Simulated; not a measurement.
```
Ca Yb
1.0
     3.81311    0.00000    0.00000
    -1.90656    3.30225    0.00000
     0.00000    0.00000   12.60631
Ca Yb
3 1
Direct
  0.00000 0.00000 0.00000
  0.66667 0.33333 0.74686
  0.66667 0.33333 0.25314
  0.00000 0.00000 0.50000
```

Space group P-6m2; a cell that goes back to a database of computed crystals (as listed there, or changed since), not necessarily the ambient phase; a generated structure, not necessarily the stable one; changed on purpose from its base cell (volume × 0.97, shape and atoms relaxed); computed without spin polarisation; no Hubbard U on the f states and no spin–orbit coupling.

These are results of an electronic-structure code, DFT PBE, scalar-relativistic, plane waves, PAW, not measurements.

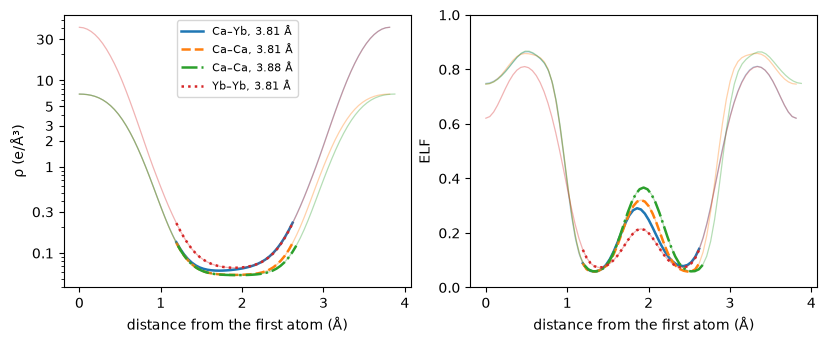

Ca₃Yb. Valence electron density and electron localisation function along straight lines between neighbouring atoms. Thin, pale parts lie inside the atomic spheres.

In a PAW calculation such maps are meaningful between the atoms, not at the nuclei.

Q: Compare the contacts.

A: Ca–Yb (3.81 Å): ρ is about 0.06 e/Å³ halfway; the ELF is about 0.30 at the midpoint (no shared electron pair shows on this line).
Ca–Ca (3.81 Å): ρ is about 0.06 e/Å³ halfway; the ELF is about 0.30 at the midpoint (no localised pair shows between them).
Ca–Ca (3.88 Å): ρ at the midpoint is about 0.06 e/Å³; the ELF is about 0.35 at the midpoint; no localised pair shows between them.
Yb–Yb (3.81 Å): ρ at the midpoint is about 0.07 e/Å³; the ELF is about 0.20 at the midpoint (no localised pair shows between them).

Run time: the PBE fixed-volume relaxation behind this (4 atoms in its input) took 68 s (wall time) on one thread of Arm Neoverse V2, with a peak memory of 0.52 GiB. Command: `dft run input.yaml --threads 1 --pin off --max-ram 2560MiB --backend cpu --events-out ev --progress --plain --runs-dir out`. The host was shared, and the program was a development build.
